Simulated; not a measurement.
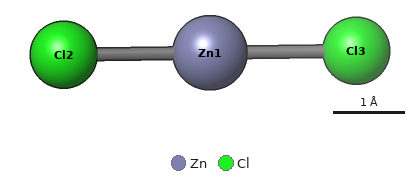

**Figure 1.** The input geometry (ball-and-stick view, seen at a tilt; atoms are numbered from 1 in the order of the input). Sticks mark near contacts. Bond lengths as drawn: Cl–Zn 2.10 Å.

ZnCl$_{2}$: molecular dynamics (part 1 of 2)

The run: molecular dynamics of ZnCl$_{2}$. Method and program: RKS PBE0-D4/def2-SVP.

One setting was made poor on purpose. It belongs to a series of runs on one base structure; here: dynamics from the start. Figures and captions count atoms from 1; the log counts them from 0 in places.

**Log**
```
Engine: dft, aarch64-unknown-linux-gnu
Functional definition: PBE0
  parameter a = 0.25
  parameter kappa = 0.804
  parameter beta = 0.06672455060314922
  exchange = (1 - a)*pbe_x(kappa = kappa, mu = beta*pi^2/3) + a*exact_x
  correlation = pbe_c(beta = beta)
655 factors; integrals over basis functions are off by at most 2.0e-4 eV
mean field evaluation 1: about -73436.1947 eV, gradient 3.2e1 eV
mean field evaluation 2: about -73434.6837 eV, gradient 4.5e1 eV
mean field evaluation 4: about -73438.1658 eV, gradient 6.8e-1 eV
mean field evaluation 8: about -73438.2316 eV, gradient 3.3e-2 eV
mean field -73438.23164503 eV, -2698.8052347337 hartree, gradient 4.5e-5 eV, S^2 0.000000; 0 other end points of the search recorded, 0 dependent functions left out
the calculation of the forces begins
reference -73438.23167620 eV, -2698.8052358790 hartree; 32, 32 occupied and 35, 35 virtual orbitals, 655 factors
md step     0: t =     0.00 fs  T =  2000.0 K  F+E_penalty+E_count = -73438.28650523 eV  E_kin = 0.258520 eV  conserved = -73438.02798523 eV  (25 SCF iters)
these checks for a lower state are left out or cut short: starts, cluster_reference, orbital_swaps, neighbouring_geometries, increment
655 factors; integrals over basis functions are off by at most 2.0e-4 eV
mean field evaluation 16: about -73438.1364 eV, gradient 2.3e0 eV
mean field -73438.21322853 eV, -2698.8045579399 hartree, gradient 1.7e-5 eV, S^2 0.000000; 0 other end points of the search recorded, 0 dependent functions left out
[... from here on the field's lines of each further geometry are left out, up to the last ...]
md step     1: t =     6.00 fs  T =  1866.3 K  F+E_penalty+E_count = -73438.26775364 eV  E_kin = 0.241241 eV  conserved = -73438.02657111 eV  (30 SCF iters, 3 dispersion substeps)
md step     2: t =    12.00 fs  T =  1588.1 K  F+E_penalty+E_count = -73438.22937663 eV  E_kin = 0.205281 eV  conserved = -73438.02468310 eV  (30 SCF iters, 3 dispersion substeps)
md step     3: t =    18.00 fs  T =  1372.8 K  F+E_penalty+E_count = -73438.19935194 eV  E_kin = 0.177448 eV  conserved = -73438.02407723 eV  (30 SCF iters, 3 dispersion substeps)
md step     4: t =    24.00 fs  T =  1302.3 K  F+E_penalty+E_count = -73438.18778482 eV  E_kin = 0.168329 eV  conserved = -73438.02469474 eV  (30 SCF iters, 3 dispersion substeps)
md step     5: t =    30.00 fs  T =  1319.3 K  F+E_penalty+E_count = -73438.18594243 eV  E_kin = 0.170530 eV  conserved = -73438.02559536 eV  (30 SCF iters, 3 dispersion substeps)
md step     6: t =    36.00 fs  T =  1320.5 K  F+E_penalty+E_count = -73438.17945554 eV  E_kin = 0.170689 eV  conserved = -73438.02609237 eV  (30 SCF iters, 3 dispersion substeps)
md step     7: t =    42.00 fs  T =  1241.0 K  F+E_penalty+E_count = -73438.15950822 eV  E_kin = 0.160409 eV  conserved = -73438.02580227 eV  (31 SCF iters, 3 dispersion substeps)
md step     8: t =    48.00 fs  T =  1105.2 K  F+E_penalty+E_count = -73438.12936032 eV  E_kin = 0.142860 eV  conserved = -73438.02466524 eV  (30 SCF iters, 3 dispersion substeps)
md step     9: t =    54.00 fs  T =  1027.3 K  F+E_penalty+E_count = -73438.10442433 eV  E_kin = 0.132793 eV  conserved = -73438.02374250 eV  (30 SCF iters, 3 dispersion substeps)
md step    10: t =    60.00 fs  T =  1095.9 K  F+E_penalty+E_count = -73438.09582660 eV  E_kin = 0.141656 eV  conserved = -73438.02478784 eV  (30 SCF iters, 3 dispersion substeps)
md step    11: t =    66.00 fs  T =  1200.0 K  F+E_penalty+E_count = -73438.08529578 eV  E_kin = 0.155118 eV  conserved = -73438.02697892 eV  (30 SCF iters, 3 dispersion substeps)
md step    12: t =    72.00 fs  T =  1075.1 K  F+E_penalty+E_count = -73438.03473496 eV  E_kin = 0.138972 eV  conserved = -73438.02591748 eV  (30 SCF iters, 3 dispersion substeps)
md step    13: t =    78.00 fs  T =   695.2 K  F+E_penalty+E_count = -73437.94656692 eV  E_kin = 0.089858 eV  conserved = -73438.01987390 eV  (30 SCF iters, 3 dispersion substeps)
md step    14: t =    84.00 fs  T =   530.8 K  F+E_penalty+E_count = -73437.89406254 eV  E_kin = 0.068609 eV  conserved = -73438.01680272 eV  (30 SCF iters, 3 dispersion substeps)
md step    15: t =    90.00 fs  T =  1031.6 K  F+E_penalty+E_count = -73437.92435391 eV  E_kin = 0.133350 eV  conserved = -73438.02219611 eV  (30 SCF iters, 3 dispersion substeps)
md step    16: t =    96.00 fs  T =  1871.7 K  F+E_penalty+E_count = -73437.96171812 eV  E_kin = 0.241931 eV  conserved = -73438.02560463 eV  (27 SCF iters, 3 dispersion substeps)
md step    17: t =   102.00 fs  T =  2214.0 K  F+E_penalty+E_count = -73437.90710173 eV  E_kin = 0.286180 eV  conserved = -73438.02081071 eV  (30 SCF iters, 3 dispersion substeps)
md step    18: t =   108.00 fs  T =  1706.7 K  F+E_penalty+E_count = -73437.76291629 eV  E_kin = 0.220602 eV  conserved = -73438.01361191 eV  (30 SCF iters, 3 dispersion substeps)
md step    19: t =   114.00 fs  T =   790.6 K  F+E_penalty+E_count = -73437.60591583 eV  E_kin = 0.102187 eV  conserved = -73438.00872720 eV  (31 SCF iters, 3 dispersion substeps)
md step    20: t =   120.00 fs  T =   136.3 K  F+E_penalty+E_count = -73437.50994297 eV  E_kin = 0.017614 eV  conserved = -73438.00690170 eV  (31 SCF iters, 3 dispersion substeps)
md step    21: t =   126.00 fs  T =   159.9 K  F+E_penalty+E_count = -73437.51106056 eV  E_kin = 0.020671 eV  conserved = -73438.00736407 eV  (25 SCF iters, 3 dispersion substeps)
md step    22: t =   132.00 fs  T =   956.6 K  F+E_penalty+E_count = -73437.60815471 eV  E_kin = 0.123655 eV  conserved = -73438.00956555 eV  (31 SCF iters, 3 dispersion substeps)
md step    23: t =   138.00 fs  T =  2324.8 K  F+E_penalty+E_count = -73437.76760382 eV  E_kin = 0.300501 eV  conserved = -73438.01417437 eV  (31 SCF iters, 3 dispersion substeps)
md step    24: t =   144.00 fs  T =  3645.5 K  F+E_penalty+E_count = -73437.91315690 eV  E_kin = 0.471221 eV  conserved = -73438.02204488 eV  (31 SCF iters, 3 dispersion substeps)
md step    25: t =   150.00 fs  T =  3923.4 K  F+E_penalty+E_count = -73437.92566003 eV  E_kin = 0.507143 eV  conserved = -73438.02689920 eV  (30 SCF iters, 3 dispersion substeps)
md step    26: t =   156.00 fs  T =  2930.4 K  F+E_penalty+E_count = -73437.76711904 eV  E_kin = 0.378784 eV  conserved = -73438.01017966 eV  (29 SCF iters, 3 dispersion substeps)
md step    27: t =   162.00 fs  T =  2596.2 K  F+E_penalty+E_count = -73437.70231409 eV  E_kin = 0.335585 eV  conserved = -73437.99362428 eV  (29 SCF iters, 3 dispersion substeps)
md step    28: t =   168.00 fs  T =  4144.2 K  F+E_penalty+E_count = -73437.92978945 eV  E_kin = 0.535678 eV  conserved = -73438.02126301 eV  (30 SCF iters, 3 dispersion substeps)
md step    29: t =   174.00 fs  T =  5182.4 K  F+E_penalty+E_count = -73438.09371983 eV  E_kin = 0.669871 eV  conserved = -73438.03316650 eV  (29 SCF iters, 3 dispersion substeps)
md step    30: t =   180.00 fs  T =  4426.6 K  F+E_penalty+E_count = -73438.02001740 eV  E_kin = 0.572188 eV  conserved = -73438.01304190 eV  (29 SCF iters, 3 dispersion substeps)
md step    31: t =   186.00 fs  T =  3701.8 K  F+E_penalty+E_count = -73437.97673352 eV  E_kin = 0.478490 eV  conserved = -73438.00683028 eV  (29 SCF iters, 3 dispersion substeps)
md step    32: t =   192.00 fs  T =  3756.2 K  F+E_penalty+E_count = -73438.06202453 eV  E_kin = 0.485530 eV  conserved = -73438.01868655 eV  (30 SCF iters, 3 dispersion substeps)
md step    33: t =   198.00 fs  T =  3599.5 K  F+E_penalty+E_count = -73438.12513266 eV  E_kin = 0.465276 eV  conserved = -73438.02317447 eV  (30 SCF iters, 3 dispersion substeps)
md step    34: t =   204.00 fs  T =  2846.4 K  F+E_penalty+E_count = -73438.10447161 eV  E_kin = 0.367929 eV  conserved = -73438.02098199 eV  (30 SCF iters, 3 dispersion substeps)
md step    35: t =   210.00 fs  T =  1917.8 K  F+E_penalty+E_count = -73438.04387726 eV  E_kin = 0.247901 eV  conserved = -73438.01856616 eV  (28 SCF iters, 3 dispersion substeps)
md step    36: t =   216.00 fs  T =  1224.3 K  F+E_penalty+E_count = -73437.99288154 eV  E_kin = 0.158248 eV  conserved = -73438.01709272 eV  (31 SCF iters, 3 dispersion substeps)
md step    37: t =   222.00 fs  T =   942.9 K  F+E_penalty+E_count = -73437.98108900 eV  E_kin = 0.121884 eV  conserved = -73438.01609470 eV  (30 SCF iters, 3 dispersion substeps)
md step    38: t =   228.00 fs  T =  1111.5 K  F+E_penalty+E_count = -73438.02438881 eV  E_kin = 0.143679 eV  conserved = -73438.01614295 eV  (30 SCF iters, 3 dispersion substeps)
md step    39: t =   234.00 fs  T =  1625.3 K  F+E_penalty+E_count = -73438.11875428 eV  E_kin = 0.210084 eV  conserved = -73438.01894310 eV  (30 SCF iters, 3 dispersion substeps)
the calculation of the forces begins
reference -73438.16745337 eV, -2698.8028757334 hartree; 32, 32 occupied and 35, 35 virtual orbitals, 655 factors
655 factors; integrals over basis functions are off by at most 2.1e-4 eV
mean field evaluation 384: about -73438.1674 eV, gradient 2.8e-5 eV
mean field -73438.16742291 eV, -2698.8028746142 hartree, gradient 1.6e-5 eV, S^2 0.000000; 1 other end points of the search recorded, 0 dependent functions left out
the calculation of the forces begins
reference -73438.16745337 eV, -2698.8028757334 hartree; 32, 32 occupied and 35, 35 virtual orbitals, 655 factors
md step    40: t =   240.00 fs  T =  2131.4 K  F+E_penalty+E_count = -73438.22174028 eV  E_kin = 0.275500 eV  conserved = -73438.02498683 eV  (28 SCF iters, 3 dispersion substeps)
```

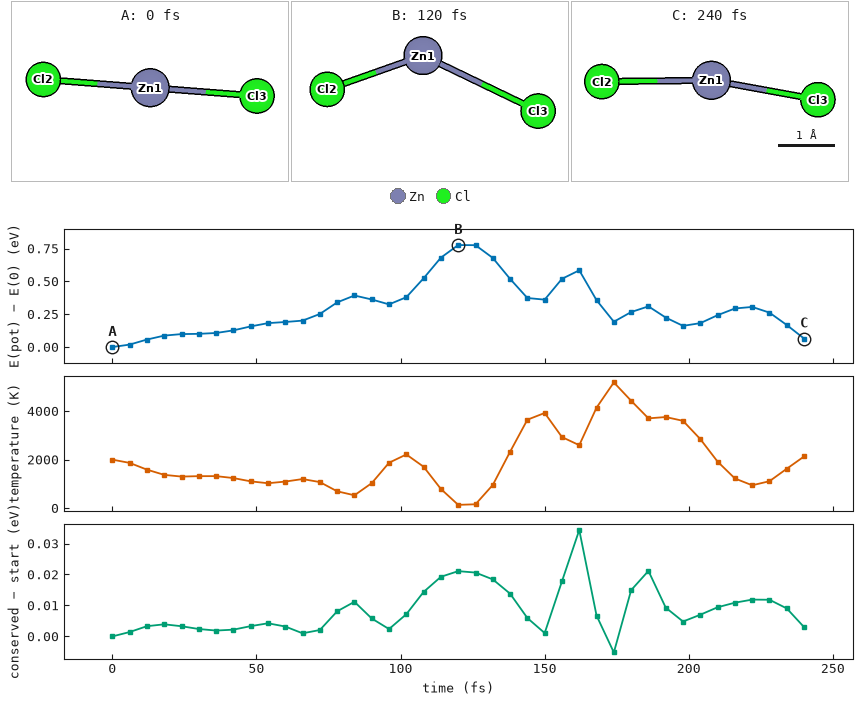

**Figure 2.** Frames of the molecular dynamics (ball-and-stick, seen at a tilt) above the curves, on which the letters mark them. The trajectory kept here has 41 frames over 240 fs. The temperature starts at 2000 K, ranges from 136 to 5182 K and averages 2537 K over the second half. The potential energy ends 0.065 eV above its first value. The conserved quantity stays within 0.04 eV. After an unweighted best fit of the last frame on the first, the root-mean-square displacement is 0.10 Å.

```
Total energy: -73438.22177074 eV, -2698.8048718600 hartree
Atom 0 at    -0.017216     0.103699    -0.022658 Å, force     0.048310    -0.290992     1.229661 eV/Å
Atom 1 at     0.015984    -0.096281     2.139546 Å, force    -0.033283     0.200474    -1.020674 eV/Å
Atom 2 at     0.015767    -0.094969    -2.097758 Å, force    -0.015028     0.090518    -0.208987 eV/Å
Dipole moment:    -0.026099     0.157206    -0.069168 e Å
```

**Trajectory as extended XYZ (Å, eV, eV/Å), 41 frames, from step=0 to step=40**
```
3
Properties=species:S:1:pos:R:3:forces:R:3 step=0 time_fs=0.0 energy=-73438.28650 temperature=2000.0
Zn    0.0000    0.0000    0.0000    0.0000   0.0000   0.0000
Cl    0.0000    0.0000    2.0962    0.0000   0.0000   0.0025
Cl    0.0000    0.0000   -2.0962    0.0000   0.0000  -0.0025
3
Properties=species:S:1:pos:R:3:forces:R:3 step=1 time_fs=6.0 energy=-73438.26775 temperature=1866.3
Zn    0.0054   -0.0325   -0.0151   -0.0136   0.0816   0.8874
Cl   -0.0050    0.0300    2.1243    0.0089  -0.0534  -0.6522
Cl   -0.0050    0.0300   -2.0964    0.0047  -0.0282  -0.2352
3
Properties=species:S:1:pos:R:3:forces:R:3 step=2 time_fs=12.0 energy=-73438.22938 temperature=1588.1
Zn    0.0107   -0.0646   -0.0256   -0.0293   0.1763   1.4070
Cl   -0.0099    0.0595    2.1461    0.0211  -0.1273  -1.0800
Cl   -0.0099    0.0597   -2.0990    0.0081  -0.0491  -0.3269
3
Properties=species:S:1:pos:R:3:forces:R:3 step=3 time_fs=18.0 energy=-73438.19935 temperature=1372.8
Zn    0.0159   -0.0959   -0.0285   -0.0471   0.2835   1.4798
Cl   -0.0146    0.0878    2.1574    0.0335  -0.2019  -1.2723
Cl   -0.0148    0.0890   -2.1047    0.0135  -0.0816  -0.2075
3
Properties=species:S:1:pos:R:3:forces:R:3 step=4 time_fs=24.0 energy=-73438.18779 temperature=1302.3
Zn    0.0209   -0.1258   -0.0237   -0.0666   0.4009   1.1651
Cl   -0.0190    0.1143    2.1562    0.0434  -0.2616  -1.2518
Cl   -0.0195    0.1177   -2.1125    0.0231  -0.1393   0.0866
3
Properties=species:S:1:pos:R:3:forces:R:3 step=5 time_fs=30.0 energy=-73438.18594 temperature=1319.3
Zn    0.0256   -0.1539   -0.0125   -0.0853   0.5140   0.5893
Cl   -0.0230    0.1385    2.1426    0.0488  -0.2938  -1.0352
Cl   -0.0241    0.1454   -2.1196    0.0366  -0.2202   0.4459
3
Properties=species:S:1:pos:R:3:forces:R:3 step=6 time_fs=36.0 energy=-73438.17946 temperature=1320.5
Zn    0.0299   -0.1798    0.0021   -0.0989   0.5959  -0.1213
Cl   -0.0266    0.1602    2.1186    0.0476  -0.2868  -0.6352
Cl   -0.0284    0.1714   -2.1224    0.0513  -0.3091   0.7565
3
Properties=species:S:1:pos:R:3:forces:R:3 step=7 time_fs=42.0 energy=-73438.15951 temperature=1241.0
Zn    0.0337   -0.2031    0.0163   -0.1034   0.6230  -0.8553
Cl   -0.0298    0.1797    2.0876    0.0390  -0.2349  -0.0869
Cl   -0.0324    0.1949   -2.1177    0.0644  -0.3881   0.9422
3
Properties=species:S:1:pos:R:3:forces:R:3 step=8 time_fs=48.0 energy=-73438.12936 temperature=1105.2
Zn    0.0372   -0.2239    0.0264   -0.0980   0.5904  -1.4638
Cl   -0.0328    0.1975    2.0548    0.0249  -0.1500   0.5066
Cl   -0.0358    0.2154   -2.1035    0.0731  -0.4404   0.9571
```

The PBE0-D4/def2-SVP dynamics run behind this (3 atoms in its input) needed 1.7 min on one thread of Arm Neoverse V1, with a peak memory of 0.13 GiB. The command was `dft run input.yaml --threads 1 --pin off --max-ram 2048MiB --backend cpu --events-out ev --progress --plain --runs-dir out`. The host was shared with other jobs. The program was a development build.
